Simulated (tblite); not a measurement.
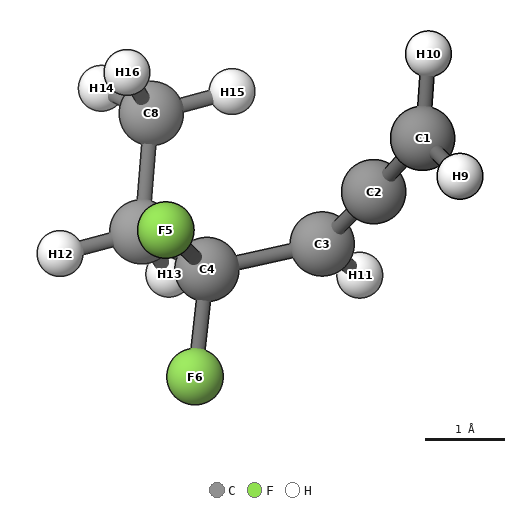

*The starting structure (ball-and-stick view, seen at a tilt; atoms are numbered from 1 in the order of the input).*

**Molecular dynamics of C$_{6}$H$_{8}$F$_{2}$**

C$_{6}$H$_{8}$F$_{2}$, SMILES C=C=CC(F)(F)CC, computed with GFN2-xTB Langevin dynamics, gas phase (tblite 0.8.0).

It belongs to a series of runs on one base structure; here: constitutional isomer.

**The input**
```
{"job": {"kind": "md", "xc": "GFN2-xTB", "basis": "xTB", "temperature": 400, "steps": 2000, "every": 50}, "charge": 0, "multiplicity": 1}
C      2.880369     0.835893     0.388593
C      1.864983     0.351391    -0.244291
C      0.826458    -0.136795    -0.850028
C     -0.144736    -1.082995    -0.194802
F      0.217221    -1.337370     1.095781
F     -0.069329    -2.307733    -0.818335
C     -1.594277    -0.602313    -0.239773
C     -1.755274     0.755135     0.431962
H      3.832386     0.331391     0.392616
H      2.820397     1.763765     0.933368
H      0.608636     0.080290    -1.885584
H     -2.205836    -1.352047     0.266898
H     -1.899917    -0.559836    -1.286469
H     -2.801142     1.049808     0.428602
H     -1.177002     1.514651    -0.089697
H     -1.410535     0.705709     1.462199
```

The first line tells a small driver script what to run in tblite; the rest is the geometry in Å.

Run as:
```bash
OMP_NUM_THREADS=1 python <driver script> task.json out
```

**What the program printed**
```
t/fs     T/K      E/eV
    0.0   325.3   -716.44671
   25.0   192.6   -716.13885
   50.0   195.1   -715.90258
   75.0   354.9   -716.07062
  100.0   264.1   -716.03724
  125.0   196.5   -715.89804
  150.0   233.0   -715.94528
  175.0   232.1   -716.05378
  200.0   336.4   -715.96725
  225.0   339.8   -715.86971
  250.0   283.4   -715.94106
  275.0   337.9   -715.85300
  300.0   470.6   -715.88485
  325.0   425.4   -715.66338
  350.0   560.9   -715.83040
  375.0   395.6   -715.55546
  400.0   517.8   -715.89700
  425.0   263.6   -715.51425
  450.0   387.6   -715.88164
  475.0   322.5   -715.74101
  500.0   340.8   -715.79047
  525.0   426.2   -715.83543
  550.0   360.9   -715.47742
  575.0   448.9   -715.80323
  600.0   456.8   -715.53276
  625.0   424.5   -715.56556
  650.0   359.1   -715.56319
  675.0   464.4   -715.85764
  700.0   432.2   -715.63684
  725.0   498.3   -715.66790
  750.0   359.4   -715.55816
  775.0   508.0   -715.67508
  800.0   504.7   -715.83021
  825.0   472.0   -715.78689
  850.0   326.5   -715.58550
  875.0   439.9   -715.55986
  900.0   474.3   -715.67976
  925.0   478.3   -715.73789
  950.0   325.8   -715.50187
  975.0   467.4   -715.70060
 1000.0   479.2   -715.66626
```

**Trajectory as extended XYZ (Å, eV, eV/Å), 6 of the 41 frames kept, from step=0 to step=40**
```
16
Properties=species:S:1:pos:R:3:forces:R:3 step=0 time_fs=0.0 energy=-716.44671 temperature=325.3
C     2.8804    0.8359    0.3886   -0.0020  -0.0019   0.0029
C     1.8650    0.3514   -0.2443    0.0001   0.0049   0.0019
C     0.8265   -0.1368   -0.8500   -0.0030   0.0002   0.0012
C    -0.1447   -1.0830   -0.1948   -0.0011  -0.0032  -0.0048
F     0.2172   -1.3374    1.0958   -0.0015   0.0019  -0.0047
F    -0.0693   -2.3077   -0.8183   -0.0031  -0.0072   0.0001
C    -1.5943   -0.6023   -0.2398    0.0008  -0.0001  -0.0039
C    -1.7553    0.7551    0.4320    0.0037  -0.0010   0.0037
H     3.8324    0.3314    0.3926    0.0008   0.0031   0.0018
H     2.8204    1.7638    0.9334   -0.0004   0.0003  -0.0032
H     0.6086    0.0803   -1.8856   -0.0008  -0.0054   0.0028
H    -2.2058   -1.3520    0.2669    0.0072   0.0011   0.0026
H    -1.8999   -0.5598   -1.2865   -0.0017   0.0053  -0.0027
H    -2.8011    1.0498    0.4286    0.0005  -0.0030   0.0005
H    -1.1770    1.5147   -0.0897    0.0018  -0.0007   0.0051
H    -1.4105    0.7057    1.4622   -0.0010   0.0058  -0.0032
16
Properties=species:S:1:pos:R:3:forces:R:3 step=8 time_fs=200.0 energy=-715.96725 temperature=336.4
C     2.4205    1.0315    0.3815    0.1023  -0.9070  -0.2580
C     1.4538    0.2909   -0.0599    1.0791   0.8169   0.2902
C     0.4585   -0.2656   -0.6506   -0.0840  -1.2123  -0.4142
C    -0.4346   -1.2725    0.0116    0.1828  -0.4347   0.6347
F    -0.2971   -1.1380    1.3923    0.0114  -0.4459  -0.7323
F    -0.0718   -2.6069   -0.2692   -0.0824   1.1796   0.2340
C    -1.8776   -1.0359   -0.3510   -0.4064  -1.3760  -1.7822
C    -2.2559    0.3367    0.1187   -2.5969  -0.0402   0.1056
H     3.4329    0.6306    0.4483   -0.4202   0.3571   0.0717
H     2.1916    2.0220    0.6813    0.2043   0.5607   0.3881
H     0.3928   -0.1746   -1.7216   -0.2891  -0.0744  -0.1748
H    -2.4969   -1.8634    0.0695    0.3028   0.6786  -0.2183
H    -1.9650   -1.1063   -1.5309    0.1572   0.0889   2.1377
H    -3.2276    0.5853   -0.4204    0.8404  -0.0937   1.1548
H    -1.5540    1.0197   -0.2512    1.0425   1.0914  -0.2409
H    -2.3444    0.4322    1.2339   -0.0437  -0.1893  -1.1960
16
Properties=species:S:1:pos:R:3:forces:R:3 step=16 time_fs=400.0 energy=-715.89700 temperature=517.8
C     1.6432    0.8916    1.2119   -0.0925   0.3516   0.4508
C     0.9503    0.1796    0.4062   -0.8555  -0.5796   0.1333
C    -0.0093   -0.4589   -0.1668   -0.8632  -0.9607  -2.0724
C    -0.9982   -1.4428    0.4179    0.3071  -0.1349   0.2323
F    -0.8623   -1.3527    1.7533   -0.4936  -0.1296   0.9394
F    -0.6491   -2.7855    0.1780   -0.2649   0.9791  -0.3041
C    -2.4550   -1.1685   -0.0185   -0.6170  -0.9368  -0.3769
C    -2.8274    0.2967    0.2181    1.2886  -0.0295   0.7217
H     2.6032    0.5685    1.5238    0.6011   0.2532   0.1884
H     1.1586    1.7761    1.5975    0.4733   0.1560   0.1121
H    -0.2003   -0.4417   -1.2416    0.4596   0.2682   0.0014
H    -3.1042   -1.9697    0.4245    0.4069   0.9647   0.2277
H    -2.6052   -1.3470   -1.1053    0.6548   0.0464   0.4084
H    -3.6094    0.6572   -0.3812   -1.1788  -0.0151  -0.8605
H    -1.9356    0.8359   -0.1007    0.0142   0.3534   0.0997
H    -3.0475    0.6249    1.2348    0.1598  -0.5865   0.0987
16
Properties=species:S:1:pos:R:3:forces:R:3 step=24 time_fs=600.0 energy=-715.53276 temperature=456.8
C     2.0599    0.5824    1.3154   -3.0019  -1.3487  -0.8074
C     1.0210    0.1189    0.5732    2.0094   1.7212   1.3312
C    -0.1241   -0.0345   -0.0605    1.4179  -2.0119   1.5601
C    -0.9334   -1.3079    0.2512   -0.8224   1.2709  -0.1274
F    -0.6779   -1.5600    1.5471    0.2133  -0.8284   0.8400
F    -0.6355   -2.4066   -0.4623    1.5348  -0.7729  -0.4424
C    -2.4338   -1.2524    0.0505   -1.2240   1.4404   1.0253
C    -3.1668   -0.1132    0.8264    1.2588  -2.2219   2.7570
H     3.1117    0.3574    1.1617   -0.5723   0.0512  -0.0919
H     1.7500    1.0101    2.2991    0.5255  -0.1717  -1.0174
H    -0.4352    0.6150   -0.7959   -0.7139   1.0719  -1.2796
H    -2.8737   -2.2431    0.2437    0.2922   0.3196   0.5123
H    -2.6568   -1.0825   -0.9754    0.1326   0.2653  -1.1183
H    -4.1805   -0.2308    0.6274   -1.7811  -0.1255  -0.1912
H    -2.8807    0.8489    0.5633    0.8059   1.4706  -0.6481
H    -3.0348   -0.1819    2.0041   -0.0749  -0.1302  -2.3022
16
Properties=species:S:1:pos:R:3:forces:R:3 step=32 time_fs=800.0 energy=-715.83021 temperature=504.7
C     2.4955    0.1109    1.6205    2.5364  -0.5604   1.4960
C     1.2782    0.0411    1.3313   -2.1705  -0.1291  -0.8512
C     0.0407    0.0835    0.9456    0.6979  -1.2235   0.3664
C    -0.7887   -1.1336    0.7737   -0.6264  -0.8334  -0.3774
F    -0.8379   -1.9187    1.9148    0.3111   0.4783   0.1014
F    -0.2203   -2.0455   -0.1309   -0.2839   0.8139   0.2464
C    -2.2765   -0.8951    0.3747    1.0176  -0.5533   1.7882
C    -2.9018    0.1851    1.2484    1.3393   0.3786   1.0673
H     3.2549    0.0998    0.8678    0.3226   0.1108  -0.0620
H     2.7891   -0.0441    2.6677    0.1314   0.3582  -0.5567
H    -0.3957    1.0227    0.9067   -0.8739   1.3200  -0.3129
H    -2.6360   -1.9006    0.5896   -0.8656   0.1051  -0.2944
H    -2.3057   -0.6794   -0.6393   -0.1833   0.4007  -1.8630
H    -2.9706   -0.2320    2.2644   -0.1834   0.2450  -0.2306
H    -3.8641    0.5942    0.9720    0.0509  -0.2965  -0.3786
H    -2.1520    1.0287    1.3297   -1.2202  -0.6144  -0.1389
16
Properties=species:S:1:pos:R:3:forces:R:3 step=40 time_fs=1000.0 energy=-715.66626 temperature=479.2
C     2.5837   -0.5951    1.9654    0.1974  -0.8765  -1.9375
C     1.4793   -0.1252    1.4739    2.0925  -1.0936   2.0597
C     0.3727    0.2703    1.0126   -1.9732   0.6937  -0.8368
C    -0.8290   -0.5299    0.6659   -0.7811  -1.8114   1.8967
F    -1.0338   -1.5115    1.6823    0.2121   0.4365  -0.5997
F    -0.5410   -1.2459   -0.4208    0.1615  -0.8993  -1.0617
C    -2.1722    0.1561    0.4494    1.3478   1.2435   1.7471
C    -2.3784    1.1951    1.5822    2.0451  -1.0337  -1.1163
H     3.1660   -1.0663    1.1400    0.0514   0.3245   0.7671
H     2.9918   -0.7601    2.9366   -0.3349   0.4416   0.2567
H     0.2380    1.2109    0.5887    0.2179   1.7799  -0.4899
H    -2.9659   -0.5234    0.4822   -0.9553  -1.2832  -0.0741
H    -2.0584    0.5458   -0.5209   -0.3241   1.0191  -1.2105
H    -2.4618    0.6836    2.5146   -0.0503  -0.1562   0.5297
H    -3.1497    1.8425    1.4074   -2.4053   1.1127  -0.4105
H    -1.5185    1.8476    1.5614    0.4986   0.1022   0.4798
```

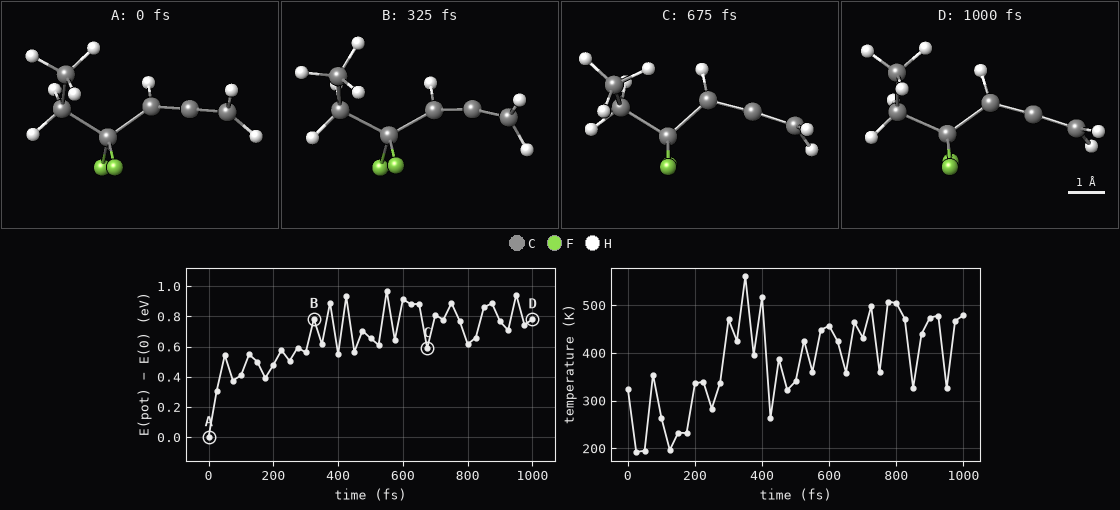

*Frames of the molecular dynamics (ball-and-stick, seen at a tilt) above the curves, on which the letters mark them.*

The trajectory kept here has 41 frames over 1000 fs. The temperature starts at 325 K, ranges from 193 to 561 K and averages 431 K over the second half. The potential energy ends 0.780 eV above its first value. After an unweighted best fit of the last frame on the first, the root-mean-square displacement is 0.91 Å, and H16 has moved furthest (1.96 Å).

**Key numbers**

```csv
quantity,value
outcome,finished
mean temperature over the second half,431 K
trajectory,"41 frames kept, 1000 fs"
hardware,"1 CPU thread, shared host"
wall time,34 s
peak memory,0.18 GiB
```

Hardware used: one thread of Intel Xeon at 2.5 GHz. The machine was shared with other jobs.
